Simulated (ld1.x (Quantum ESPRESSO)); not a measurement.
# Pseudopotential generation for Hg

- system: mercury (Hg, Z = 80), core [Xe] 4f14, reference valence 5d10 6s1.5 6p0.5, valence charge 12.
- method: RRKJ potential, PBE, scalar-relativistic, made with ld1.x (Quantum ESPRESSO) 7.5

## Input
```
 &input
   title='Hg', zed=80., rel=1, dft='PBE', iswitch=3,
   config='[Xe] 4f14 5d10 6s1.5 6p0.5',
   nld=3, rlderiv=3.50, eminld=-3.0, emaxld=5.0, deld=0.02
 /
 &inputp
   pseudotype=2, tm=.false., lloc=1,
   nlcc=.true.,
   file_pseudopw='Hg.UPF', file_wfcaegen='ae.wfc', file_wfcncgen='nc.wfc', file_beta='beta', file_chi='chi'
 /
3
6S  1  0   1.50   0.00  2.30  2.30  0.0
5D  3  2  10.00   0.00  1.35  1.35  0.0
6P  2  1   0.50   0.00  3.20  3.20  0.0
 &test
   configts(1)='5d10 6s1.5 6p0.5'
 /
```

Run as:
```bash
ld1.x < Hg.in > Hg.out
```

## Log
```
     Program LD1 v.7.5
     --------------------------- All-electron run ----------------------------

     Hg
     scalar relativistic calculation

     atomic number is 80.00
     dft =PBE   lsd =0 sic =0 latt =0  beta=0.20 tr2=1.0E-14
     Exchange-correlation= PBE
                           (   1   4   3   4   0   0   0)
     mesh =1279 r(mesh) =  98.78773 a.u. xmin = -7.00 dx = 0.01250
     1 Ry =  13.60569312 eV, c = 137.03599908

     n l     nl                  e(Ry)          e(Ha)          e(eV)
     1 0     1S 1( 2.00)     -6114.3071     -3057.1535    -83189.3855
     2 0     2S 1( 2.00)     -1083.7022      -541.8511    -14744.5202
     2 1     2P 1( 6.00)      -934.3295      -467.1648    -12712.2009
     3 0     3S 1( 2.00)      -257.2318      -128.6159     -3499.8163
     3 1     3P 1( 6.00)      -214.0851      -107.0426     -2912.7768
     4 0     4S 1( 2.00)       -56.6266       -28.3133      -770.4445
     4 1     4P 1( 6.00)       -42.4844       -21.2422      -578.0301
     3 2     3D 1(10.00)      -168.7455       -84.3728     -2295.8996
     5 0     5S 1( 2.00)        -8.7745        -4.3872      -119.3830
     5 1     5P 1( 6.00)        -4.9778        -2.4889       -67.7258
     4 2     4D 1(10.00)       -25.7196       -12.8598      -349.9327
     4 3     4F 1(14.00)        -7.1350        -3.5675       -97.0767
     5 2     5D 1(10.00)        -0.8100        -0.4050       -11.0202
     6 0     6S 1( 1.50)        -0.5638        -0.2819        -7.6702
     6 1     6P 1( 0.50)        -0.1194        -0.0597        -1.6239

     final scf error:  1.9E-15 reached in  31 iterations

     Etot =  -39245.216066 Ry,  -19622.608033 Ha, -533958.366341 eV

     Ekin =   44069.130060 Ry,   22034.565030 Ha,  599591.059792 eV
     Encl =  -97777.638157 Ry,  -48888.819078 Ha,-1330332.539050 eV
     Eh   =   15203.827994 Ry,    7601.913997 Ha,  206858.617985 eV
     Exc  =    -740.535964 Ry,    -370.267982 Ha,  -10075.505069 eV

     normalization and overlap integrals

     s(1S/1S) =  1.000000  <r> =   0.0166  <r2> =    0.0004  r(max) =   0.0102
     s(2S/2S) =  1.000000  <r> =   0.0699  <r2> =    0.0058  r(max) =   0.0589
     s(2P/2P) =  1.000000  <r> =   0.0633  <r2> =    0.0049  r(max) =   0.0488
     s(3S/3S) =  1.000000  <r> =   0.1806  <r2> =    0.0373  r(max) =   0.1662
     s(3P/3P) =  1.000000  <r> =   0.1821  <r2> =    0.0385  r(max) =   0.1662
     s(4S/4S) =  1.000000  <r> =   0.3992  <r2> =    0.1798  r(max) =   0.3746
     s(4P/4P) =  1.000000  <r> =   0.4254  <r2> =    0.2057  r(max) =   0.3938
     s(3D/3D) =  1.000000  <r> =   0.1650  <r2> =    0.0319  r(max) =   0.1361
     s(5S/5S) =  1.000000  <r> =   0.9015  <r2> =    0.9116  r(max) =   0.8232
     s(5P/5P) =  1.000000  <r> =   1.0396  <r2> =    1.2221  r(max) =   0.9328
     s(4D/4D) =  1.000000  <r> =   0.4489  <r2> =    0.2327  r(max) =   0.4037
     s(4F/4F) =  1.000000  <r> =   0.4825  <r2> =    0.2810  r(max) =   0.3653
     s(5D/5D) =  1.000000  <r> =   1.4903  <r2> =    2.6470  r(max) =   1.1682
     s(6S/6S) =  1.000000  <r> =   2.6546  <r2> =    8.0991  r(max) =   2.1825
     s(6P/6P) =  1.000000  <r> =   4.4182  <r2> =   23.5440  r(max) =   3.2155

     ------------------------ End of All-electron run ------------------------

     --------------------- Generating NC pseudopotential ---------------------

      Generating local pot.: lloc=1, matching radius rcloc =   3.2000

      Computing core charge for nlcc:

       r > 0.97 : true rho core
       r < 0.97 : rho core = a sin(br)/r    a=  23.68  b=   2.56

      Integrated core pseudo-charge :  13.95

      Wfc   6S  rcut= 2.323  Estimated cut-off energy=       23.05 Ry
     l=   0 Node at 0.85468129
      This function has    1 nodes for 0 < r <    2.323

 %%%%%%%%%%%%%%%%%%%%%%%%%%%%%%%%%%%%%%%%%%%%%%%%%%%%%%%%%%%%%%%%%%%%%%%%%%%%%%
     Error in routine compute_phi (1):
     phi has nodes before r_c
 %%%%%%%%%%%%%%%%%%%%%%%%%%%%%%%%%%%%%%%%%%%%%%%%%%%%%%%%%%%%%%%%%%%%%%%%%%%%%%

     stopping ...
```

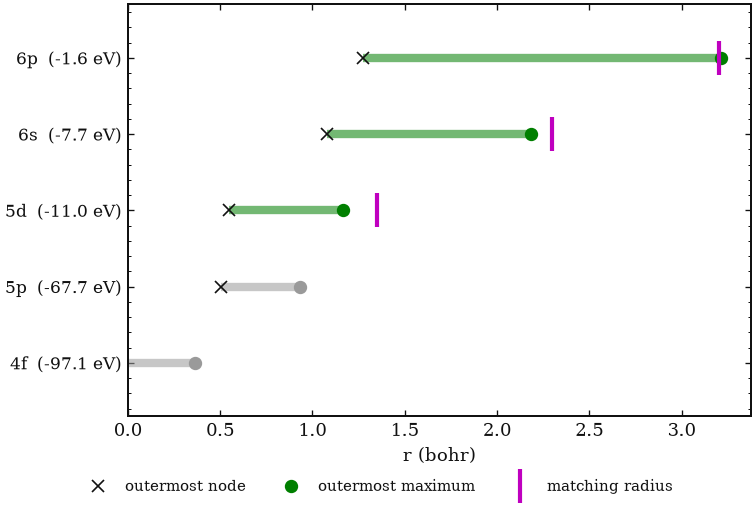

Fig. 1: Outer shells of the all-electron reference atom: each bar runs from the outermost node (or the nucleus) to the outermost maximum of u(r); the tick is the radius chosen for the pseudo-wave. Shells without a tick have no pseudo-wave of their own. Levels, nodes and maxima are from ld1.x, scalar-relativistic.

- Radii against the shells: 5d: 1.35 bohr, outside the maximum; 6s: 2.30 bohr, outside the maximum; 6p: 3.20 bohr, between node and maximum.

## Outcome

| quantity | value |
| --- | --- |
| outcome | ended with an error |
| hardware | 1 CPU thread, shared host |
| wall time | 0.62 s |

## Diagnosis

The generator stopped with the message “compute_phi: phi has nodes before r_c”. In words: the RRKJ expansion in Bessel functions gave a pseudo-wave with a node inside its radius.
